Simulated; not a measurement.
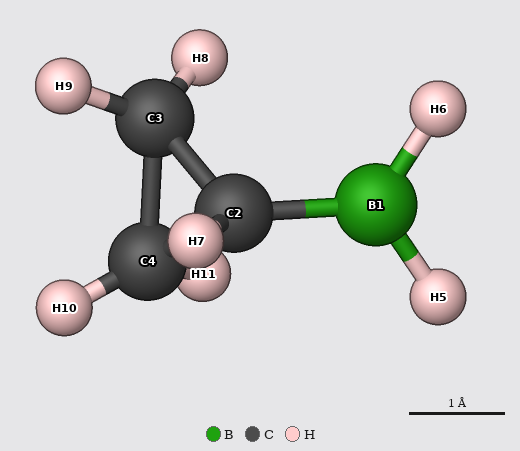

This is the input geometry for a relaxation of C3H7B (coarse preliminary run). The picture is a ball-and-stick view, seen at a tilt.

The start comes from a force field.

These are results of RKS PBE-D4/def2-SVP, not measurements.

Input file:
```yaml
crystal:
  periodic: [false, false, false]
  atoms:
    - {symbol: B, position_ang: [-1.079600, 1.057100, -0.427400]}
    - {symbol: C, position_ang: [0.275400, 0.554400, 0.074600]}
    - {symbol: C, position_ang: [0.174600, -0.714500, 0.890600]}
    - {symbol: C, position_ang: [0.784000, -0.760300, -0.531200]}
    - {symbol: H, position_ang: [-1.299900, 1.287100, -1.609300]}
    - {symbol: H, position_ang: [-1.978200, 1.385000, 0.335000]}
    - {symbol: H, position_ang: [1.133800, 1.250600, 0.343700]}
    - {symbol: H, position_ang: [-0.760200, -1.152400, 1.035100]}
    - {symbol: H, position_ang: [1.015200, -0.802300, 1.706000]}
    - {symbol: H, position_ang: [1.811400, -0.905300, -0.586300]}
    - {symbol: H, position_ang: [-0.011100, -1.256400, -1.210300]}
basis:
  gaussian: {orbitals: def2-SVP}
hamiltonian: {xc: pbe, dispersion: d4}
relax: {f_tol: 0.03, max_steps: 200}
```

Command:
```bash
dft run in.yaml --threads 2 --pin off --events-out ev --progress --plain --max-ram 4352MiB
```

### Predict the outcome.

Over 19 accepted moves (20 points after the start) the energy falls by 22.1 kcal/mol. The largest force component goes from 4.9 to 0.0073 eV/Å. The line search rejected the trial step at point 15 of the run, counted from 0. H5 moves most after the best rigid fit: 1.37 Å. Largest moves by element: H 1.37 Å, C 0.14 Å, B 0.09 Å. Among the contacts that change: C3–H9 1.174 → 1.101 Å, C3–C4 1.548 → 1.480 Å, C3–H8 1.042 → 1.101 Å, C4–H11 1.157 → 1.101 Å. Among the angles between lasting bonds that change: C3–C4–H11 106.3° → 118.9°, H10–C4–H11 126.0° → 114.5°, C4–C3–H9 110.7° → 118.9°. Among other motions, torsion angles change about B1–C2 by about 90°. The run took 30 s on 2 threads of Arm Neoverse V1, with other jobs on the host.

History of the run:

```tsv
step	E − E(0), kcal/mol	largest force component, eV/Å	note
0	0.00	4.8888	
1	-9.91	1.3573	
2	-12.60	0.5293	
3	-13.25	0.2697	
4	-13.91	0.1785	
5	-14.69	0.5332	
6	-15.85	0.6479	
7	-17.45	0.6168	
8	-19.06	0.6182	
9	-20.58	0.4129	
10	-21.04	1.0556	
11	-21.74	0.2871	
12	-21.84	0.3043	
13	-22.00	0.1815	
14	-22.03	0.0627	
15	-22.03	0.1813	rejected
16	-22.05	0.0379	
17	-22.07	0.1235	
18	-22.08	0.0882	
19	-22.09	0.0082	
20	-22.09	0.0073
```

Final geometry:

```xyz
11

B    -1.0960    1.1295   -0.3735
C     0.2271    0.5631    0.1484
C     0.1962   -0.8348    0.8154
C     0.7988   -0.7052   -0.5297
H    -1.9275    0.3582   -0.8286
H    -1.3495    2.3211   -0.3466
H     0.9940    1.2406    0.5589
H    -0.7839   -1.3267    0.9143
H     0.8592   -0.9597    1.6857
H     1.8952   -0.7388   -0.6259
H     0.2518   -1.1042   -1.3979
```

After the run, drawn alike:

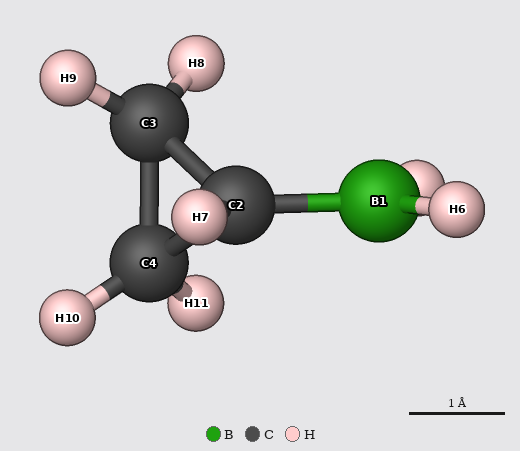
